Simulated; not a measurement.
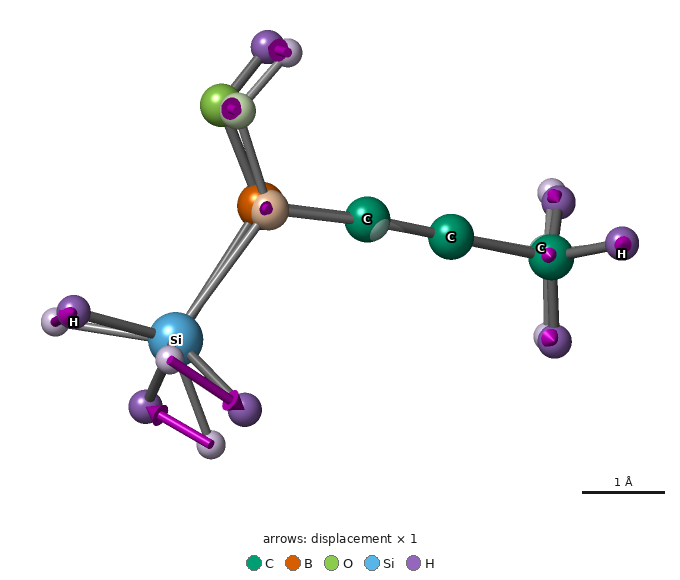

This is a relaxation of C3H7BOSi. The starting structure is drawn faded, the final one solid; purple arrows show the displacements, at their true length. The two geometries are superimposed by the best rigid fit.

The picture is a ball-and-stick view, seen at a tilt.

The start comes from PBE-D4/def2-SVP.

Theory: RKS PBE0-D4/def2-TZVP. Settings: force threshold 0.005 eV/Å; at most 150 steps.

Atoms of which element are displaced furthest, and by how much?

Answer. Hydrogen: up to 1.26 Å, against 0.39 Å for oxygen.

What happened in the run?

Answer. Over 34 accepted moves (44 points after the start) the energy falls by 7.50 kJ/mol. The largest force component goes from 1.6 to 0.0026 eV/Å. The line search rejected the trial steps at points 4, 9, 11, 18, 19, 25, 26, 29 and more of the run, counted from 0. The forces were under the threshold at step 7 (counted from 0), but the run went on from there. The largest move after the best rigid fit is that of an H atom, 1.26 Å. Largest moves by element: H 1.26 Å, O 0.39 Å, C 0.19 Å, B 0.17 Å, Si 0.04 Å. Near-neighbour distances that change, for instance: C–C 1.235 → 1.211 Å, C–H 1.110 → 1.093 Å, H–Si 1.507 → 1.491 Å, H–O 0.978 → 0.963 Å. Bond angles that change, for instance: B–Si–H 112.5° → 110.0°, O–B–Si 116.4° → 118.7°. Among other motions, groups turn about B–Si by about 60°. Cost: 94 s on 4 threads of Intel Xeon 6975P-C (shared host).
